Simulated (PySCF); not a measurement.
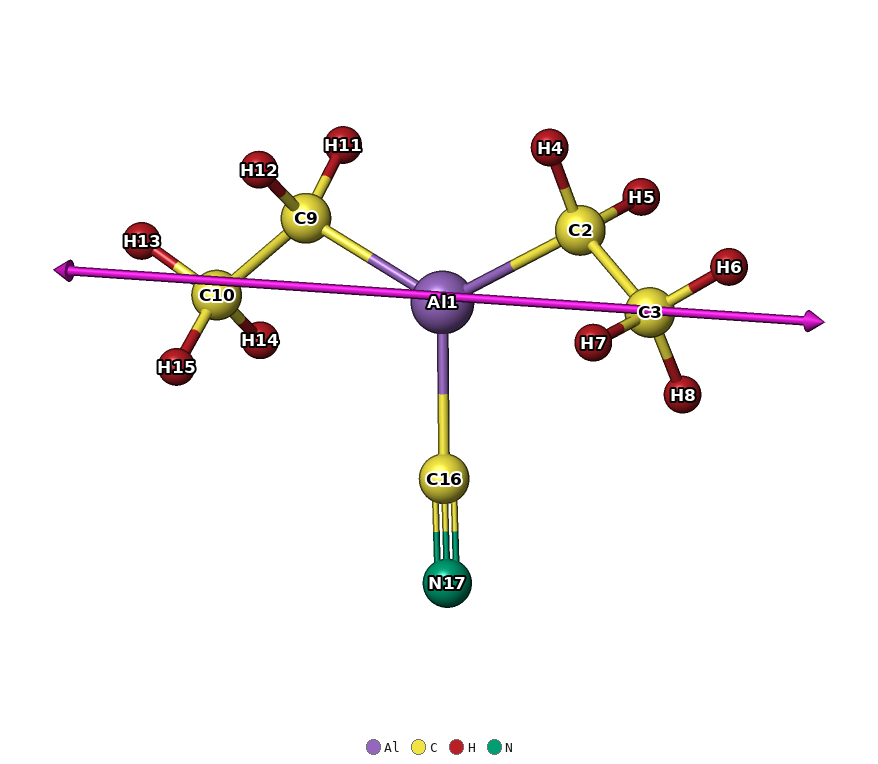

The double arrow shows the direction of the transition dipole to excited singlet state 4 (its length means nothing). The geometry was computed by an optimisation with PBE0-D3(BJ)/def2-SVP. No frequency run is at hand to confirm it as a minimum. Level of theory: TDDFT CAM-B3LYP/def2-SVPD, vertical, gas phase, core orbitals frozen in the response (PySCF 2.14.0).

### How is the transition polarised?

Close to the long direction C3···C10.

### Where does the transition lie, and how strong is it?

6.50 eV (191 nm), oscillator strength 0.077, mainly HOMO → LUMO+1 (weight 0.94); transition dipole 1.77 D.

The TDDFT CAM-B3LYP/def2-SVPD run behind this (17 atoms in its input) took 96 s (wall time) on one thread of Intel Xeon at 2.7 GHz, with a peak memory of 1.1 GiB. The host was shared, so the time is rough.
